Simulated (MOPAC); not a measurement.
Excited-state calculation of C2H4FNSi (part 1 of 2)

System: C2H4FNSi.
Method: INDO/S, RHF (MOPAC 23.2.5).

The geometry was optimised with PM3.

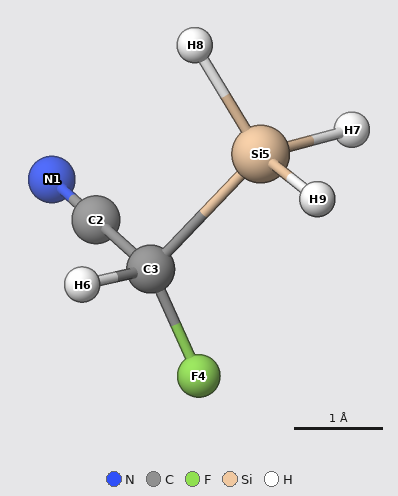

Figure 1. The structure (ball-and-stick view, seen at a tilt; atoms are numbered from 1 in the order of the input).

The input (c2h4fnsi.mop)
```
MAXCI=100 CIS WRTCI=12 C.I.=10 1SCF INDO AUX(PRECISION=9) THREADS=1
excited of C2H4FNSi
N#CC(F)[SiH3]
N      2.394680 +1    -1.108532 +1     0.671504 +1
C      1.559601 +1    -0.566240 +1     0.077875 +1
C      0.511443 +1     0.128674 +1    -0.654348 +1
F      0.276013 +1    -0.444425 +1    -1.868331 +1
Si    -1.029498 +1     0.182939 +1     0.503412 +1
H      0.855036 +1     1.160818 +1    -0.874512 +1
H     -1.486653 +1    -1.193873 +1     0.840099 +1
H     -0.647588 +1     0.911481 +1     1.745013 +1
H     -2.126284 +1     0.916141 +1    -0.188156 +1
```

Command:
```bash
mopac c2h4fnsi.mop
```

Output
```
MOPAC v23.2.5
INDO CALCULATION RESULTS

 *  INDO       - The INDO Hamiltonian to be used
 *  MAXCI =  100 maximum CI states computed
 *  WRTCI =   12 maximum CI states printed
 *  CIS        - C.I. USES 1 ELECTRON EXCITATIONS ONLY
 *  C.I.=10    - 10 M.O.S TO BE USED IN C.I.
 *  1SCF       - DO 1 SCF AND THEN STOP
 *  THREADS=1  - MULTI-THREADING NOT USED
 *  AUX        - OUTPUT AUXILIARY INFORMATION
 *  WARNING: Specified print options may not behave as expected with INDO
MAXCI=100 CIS WRTCI=12 C.I.=10 1SCF INDO AUX(PRECISION=9) THREADS=1
 excited of C2H4FNSi
 N#CC(F)[SiH3]
   ATOM   CHEMICAL          X               Y               Z
  NUMBER   SYMBOL      (ANGSTROMS)     (ANGSTROMS)     (ANGSTROMS)

     1       N          2.39468000  *  -1.10853200  *   0.67150400  *
     2       C          1.55960100  *  -0.56624000  *   0.07787500  *
     3       C          0.51144300  *   0.12867400  *  -0.65434800  *
     4       F          0.27601300  *  -0.44442500  *  -1.86833100  *
     5      Si         -1.02949800  *   0.18293900  *   0.50341200  *
     6       H          0.85503600  *   1.16081800  *  -0.87451200  *
     7       H         -1.48665300  *  -1.19387300  *   0.84009900  *
     8       H         -0.64758800  *   0.91148100  *   1.74501300  *
     9       H         -2.12628400  *   0.91614100  *  -0.18815600  *

          CARTESIAN COORDINATES

    NO.       ATOM           X           Y           Z

     1         N          2.3947     -1.1085      0.6715
     2         C          1.5596     -0.5662      0.0779
     3         C          0.5114      0.1287     -0.6543
     4         F          0.2760     -0.4444     -1.8683
     5        Si         -1.0295      0.1829      0.5034
     6         H          0.8550      1.1608     -0.8745
     7         H         -1.4867     -1.1939      0.8401
     8         H         -0.6476      0.9115      1.7450
     9         H         -2.1263      0.9161     -0.1882

           Empirical Formula: C2 H4 N F Si  =     9 atoms

      MOLECULAR POINT GROUP   :   C1

      RHF CALCULATION, NO. OF DOUBLY OCCUPIED LEVELS = 14

 Summary of symmetry occupancy in each shell:

 SHELL
    1   14
    v   10
 TOTAL  24

                     MOLECULAR ORBITALS

    ROOT NO.    1           2           3           4           5           6

           -47.19291   -37.60259   -30.10837   -22.38746   -21.20182   -20.28138

  S  N   1   0.03858     0.65735    -0.29555     0.08560     0.16959    -0.04650
 PX  N   1  -0.01841    -0.20510     0.03129    -0.00965     0.06358    -0.05792
 PY  N   1   0.00857     0.13453    -0.01360    -0.01544    -0.02726    -0.06932
 PZ  N   1  -0.01704    -0.14148     0.04067     0.05699     0.00611    -0.02905

  S  C   2   0.15203     0.58332     0.17777    -0.17112    -0.23576     0.09288
 PX  C   2  -0.06271     0.18316    -0.31192     0.05094     0.20323    -0.14321
 PY  C   2   0.02174    -0.11207     0.22958    -0.08076    -0.10215    -0.13513
 PZ  C   2  -0.07129     0.14637    -0.16744     0.18459     0.06272    -0.08264

  S  C   3   0.39973     0.12981     0.52032    -0.06556     0.13008    -0.06609
 PX  C   3  -0.02208     0.09050     0.11126    -0.32542    -0.21267    -0.10654
 PY  C   3  -0.11802    -0.01573     0.06094     0.09882     0.16490    -0.52936
 PZ  C   3  -0.22435     0.12573     0.23208     0.11231    -0.40497    -0.04868

  S  F   4   0.81393    -0.16663    -0.37448     0.09118    -0.28405    -0.14333
 PX  F   4   0.03869     0.00834     0.04495    -0.27179    -0.02286     0.02481
 PY  F   4   0.08333    -0.01426     0.03933    -0.03130     0.49061    -0.21193
 PZ  F   4   0.18413    -0.00599     0.12732    -0.13888     0.46529     0.56650

  S Si   5   0.08883     0.06158     0.27259     0.65332    -0.01078     0.11600
 PX Si   5   0.05868     0.05201     0.15674    -0.04829    -0.05887    -0.03442
 PY Si   5  -0.01500    -0.00925     0.00521     0.01704     0.05843    -0.15927
 PZ Si   5  -0.06695     0.00131    -0.05704    -0.00472    -0.10878     0.00112

  S  H   6   0.13800     0.05667     0.28188    -0.04757     0.18623    -0.42913

  S  H   7   0.01825     0.01770     0.06863     0.27850    -0.04382     0.15763

  S  H   8   0.00946     0.02492     0.09757     0.27813    -0.05441    -0.00632

  S  H   9   0.01850     0.00377     0.06043     0.30811     0.07096     0.01586

    ROOT NO.    7           8           9          10          11          12

           -17.90284   -15.49264   -14.70465   -14.18865   -13.69160   -13.01687

  S  N   1  -0.00943    -0.20412     0.29498    -0.21831     0.03129     0.37409
 PX  N   1   0.04555    -0.21331     0.07711    -0.17193     0.19150     0.49749
 PY  N   1   0.00173     0.05488    -0.20793     0.14058     0.14898    -0.25859
 PZ  N   1  -0.07840    -0.02852     0.33335    -0.14140    -0.05049     0.14271

  S  C   2   0.01786     0.16758    -0.21397     0.11367    -0.02738    -0.01096
 PX  C   2   0.08122    -0.11430    -0.20717     0.07171     0.17781    -0.15614
 PY  C   2  -0.00059    -0.03438    -0.05593    -0.01676     0.19203     0.15976
 PZ  C   2  -0.13955     0.08094     0.18135     0.02724    -0.08877    -0.31246

  S  C   3  -0.12913    -0.06682     0.07136    -0.07767    -0.05331    -0.00587
 PX  C   3   0.27162     0.02174    -0.19238     0.01732     0.23757     0.22512
 PY  C   3  -0.01287    -0.17891     0.00308    -0.06957     0.13768    -0.22991
 PZ  C   3  -0.19487     0.01331     0.05580    -0.07052    -0.16926     0.08048

  S  F   4  -0.01591     0.00239     0.00037     0.00746     0.00243     0.00559
 PX  F   4   0.70684    -0.13076     0.33123    -0.18012    -0.36250    -0.27691
 PY  F   4   0.10721     0.72828    -0.01502     0.05163    -0.19107     0.25316
 PZ  F   4  -0.07296    -0.24430    -0.00356     0.14057     0.19994    -0.09249

  S Si   5   0.21007     0.00636    -0.00476    -0.00089    -0.01942    -0.01240
 PX Si   5  -0.29083     0.06431     0.42039     0.15261    -0.04368    -0.12264
 PY Si   5   0.05321    -0.25654    -0.04317     0.48633    -0.27271     0.16476
 PZ Si   5   0.26469     0.14115     0.23092     0.28122     0.40703     0.04012

  S  H   6   0.02056    -0.18679    -0.02646    -0.07508     0.19022    -0.15955

  S  H   7   0.17634     0.22205    -0.03140    -0.43051     0.34863    -0.13098

  S  H   8   0.22619     0.00998     0.26378     0.51280     0.19652     0.08297

  S  H   9   0.18904    -0.20402    -0.41181    -0.00584    -0.32714     0.15755

    ROOT NO.   13          14          15          16          17          18

           -11.97571   -11.02326     0.41011     1.59808     1.75986     2.42014

  S  N   1   0.02117     0.02556    -0.00998    -0.01277     0.00588     0.05594
 PX  N   1   0.10258    -0.42198    -0.01189     0.24563    -0.36806    -0.01453
 PY  N   1   0.57358    -0.27214    -0.07542    -0.25781    -0.51205     0.04387
 PZ  N   1   0.44793     0.45677     0.04548    -0.48525     0.00830    -0.25901

  S  C   2   0.02130     0.03938     0.08918     0.09736    -0.03590    -0.30339
 PX  C   2   0.03419    -0.34375     0.00852    -0.28358     0.43190    -0.04777
 PY  C   2   0.51139    -0.12603     0.07490     0.27689     0.59452    -0.02472
 PZ  C   2   0.34148     0.24378    -0.06207     0.54201    -0.02610     0.31191

  S  C   3  -0.04355    -0.07291    -0.32905    -0.24120     0.09317     0.51031
 PX  C   3   0.01022     0.32673     0.18324     0.05018    -0.04465     0.09429
 PY  C   3  -0.12701     0.08306     0.03191     0.03808    -0.01927    -0.06452
 PZ  C   3  -0.00489    -0.15990    -0.10759    -0.02824     0.05131     0.01984

  S  F   4   0.01234     0.00473     0.02766     0.05246     0.00588    -0.05458
 PX  F   4   0.09679    -0.18130    -0.00170     0.04109     0.02537    -0.03870
 PY  F   4   0.04666    -0.06680     0.02805     0.03132     0.00262    -0.05912
 PZ  F   4   0.08984     0.09497     0.07644     0.13573     0.01537    -0.11437

  S Si   5  -0.00009    -0.08823     0.62693    -0.06348    -0.02098     0.12928
 PX Si   5  -0.05018    -0.26546     0.06536     0.17122    -0.03949    -0.35150
 PY Si   5   0.02980     0.04148    -0.00191    -0.06802     0.02826    -0.01768
 PZ Si   5  -0.06408     0.11661    -0.04783     0.01381    -0.06919     0.34930

  S  H   6  -0.13278     0.17227     0.09451     0.10422    -0.16601    -0.24320

  S  H   7  -0.04375     0.02264    -0.36650     0.01577     0.05472    -0.23513

  S  H   8  -0.05472    -0.00190    -0.36983    -0.01484     0.05831    -0.21972

  S  H   9   0.10801     0.16992    -0.36475     0.20238    -0.06430    -0.12331

    ROOT NO.   19          20          21          22          23          24

             3.40841     3.55237     4.81118     5.74003     8.49170    13.59134

  S  N   1  -0.00269     0.00265     0.15356     0.04615     0.07045    -0.29706
 PX  N   1  -0.00361    -0.08660    -0.23837    -0.08989    -0.09064     0.34132
 PY  N   1  -0.00421    -0.01012     0.16243     0.01283     0.07797    -0.22071
 PZ  N   1   0.01435     0.10240    -0.15733    -0.04255    -0.04437     0.24439

  S  C   2   0.01278    -0.01382    -0.51283    -0.13213    -0.10810     0.13523
 PX  C   2   0.00992     0.14209     0.05995     0.04213    -0.05938     0.50919
 PY  C   2   0.00346     0.02445    -0.04632     0.06001    -0.02312    -0.33378
 PZ  C   2  -0.01960    -0.17886     0.00525    -0.00334    -0.09637     0.34945

  S  C   3   0.00206     0.00097     0.00014    -0.13722    -0.13605     0.10860
 PX  C   3  -0.03001    -0.06123     0.54525    -0.26545     0.05847     0.26101
 PY  C   3  -0.00988     0.03310    -0.23606    -0.55302     0.38006    -0.13737
 PZ  C   3   0.00695    -0.01413     0.06428     0.27976     0.66087     0.24346

  S  F   4   0.01133     0.00017     0.00800     0.00527     0.22541     0.04341
 PX  F   4  -0.01489    -0.01032    -0.02686     0.01358     0.08293     0.01605
 PY  F   4   0.00677    -0.00163     0.03274     0.04031     0.20703     0.04279
 PZ  F   4   0.02456    -0.00106     0.01671    -0.00625     0.44359     0.08643

  S Si   5  -0.00295    -0.00461     0.05146    -0.04604    -0.04309     0.01501
 PX Si   5   0.24433     0.37654     0.37747    -0.22311    -0.16792     0.05476
 PY Si   5   0.63107    -0.39346    -0.00016     0.01860    -0.00982    -0.01416
 PZ Si   5   0.31693     0.48492    -0.26284     0.17109     0.09777    -0.01580

  S  H   6  -0.03389    -0.00229     0.05410     0.63373    -0.11016     0.04760

  S  H   7   0.45384    -0.26604     0.09723    -0.05383    -0.02252    -0.00001

  S  H   8  -0.48098    -0.22443     0.06474    -0.04425    -0.02378    -0.00234

  S  H   9   0.01373     0.52045     0.09815    -0.04153    -0.01952     0.01648

 Reference determinate nber   1 is ALPHA 1 -  14
 SINGLE excitations FROM orbs  10 to  14 INTO orbs  15 to  19

 CI excitations=   26:        = 26
 The lowest   26 spin-adapted configurations of multiplicity=  1
     sym   eV   cm**-1 -dets- dipole oscilator X FRAG ....Excitations named from first reference determinate
                       tot  #  Debye  strength

   1      0.000      0.  1  1  4.0370 0.000000 0  0 (    )->(       )
   2      7.386  59575.  1  1  4.4525 0.270122 1  1 (  14)->(  16   )
   3      7.624  61493.  1  1  6.1714 0.318863 1  1 (  14)->(  17   )
   4      7.718  62251.  1  1  7.7739 0.047008 1  1 (  14)->(  15   )
   5      8.069  65081.  1  1  3.6404 0.228843 1  1 (  13)->(  17   )
   6      8.496  68528.  1  1  2.1901 0.332745 1  1 (  13)->(  16   )
   7      8.541  68887.  1  1  5.3153 0.006015 1  1 (  12)->(  17   )
   8      8.638  69667.  1  1 10.3549 0.000830 1  1 (  13)->(  15   )
   9      8.796  70946.  1  1  3.6126 0.024238 1  1 (  12)->(  16   )
  10      8.828  71200.  1  1  2.5892 0.056994 1  1 (  14)->(  18   )
  11      9.574  77217.  1  1  8.6704 0.020523 1  1 (  12)->(  15   )
  12      9.599  77420.  1  1  5.2491 0.013443 1  1 (  13)->(  18   )
  13     10.028  80882.  1  1  3.0520 0.060656 1  1 (  11)->(  15   )
  14     10.534  84965.  1  1  2.6186 0.058688 1  1 (  10)->(  15   )
  15     10.565  85217.  1  1  9.1338 0.010101 1  1 (  14)->(  19   )
  16     10.801  87117.  1  1  3.1687 0.039494 1  1 (  12)->(  18   )
  17     10.837  87405.  1  1 12.4545 0.042057 1  1 (  11)->(  16   )
  18     11.498  92742.  1  1 14.2194 0.039490 1  1 (  11)->(  17   )
  19     11.510  92834.  1  1  6.0943 0.033342 1  1 (  11)->(  18   )
  20     11.591  93488.  1  1 13.2056 0.003234 1  1 (  10)->(  16   )
  21     11.829  95409.  1  1 14.9097 0.053651 1  1 (  10)->(  17   )
  22     11.857  95635.  1  1 11.4064 0.008473 1  1 (  13)->(  19   )
  23     12.194  98351.  1  1  7.6297 0.088622 1  1 (  10)->(  18   )
  24     12.656 102081.  1  1  5.2741 0.253393 1  1 (  11)->(  19   )
  25     12.726 102643.  1  1 10.0815 0.024097 1  1 (  12)->(  19   )
  26     13.704 110529.  1  1  2.0750 0.390735 1  1 (  10)->(  19   )

 Depression of ground-state after CI=          0. cm**-1 Energy= -2625.9244357 eV
 Dipole moment= -2.873316  2.834732  0.078115 tot=  4.037047 Debyes

  CI trans.  energy frequency wavelength oscillator--------- polarization---------  dipole  ------ components-----
 st.  symm.    eV      cm - 1       nm      strength       x          y         z       moment     x       y       z
```

Cost: the MOPAC run behind this (9 atoms in its input) needed 0.1 s of wall time on one thread of Arm Neoverse N1. The host was shared with other jobs.
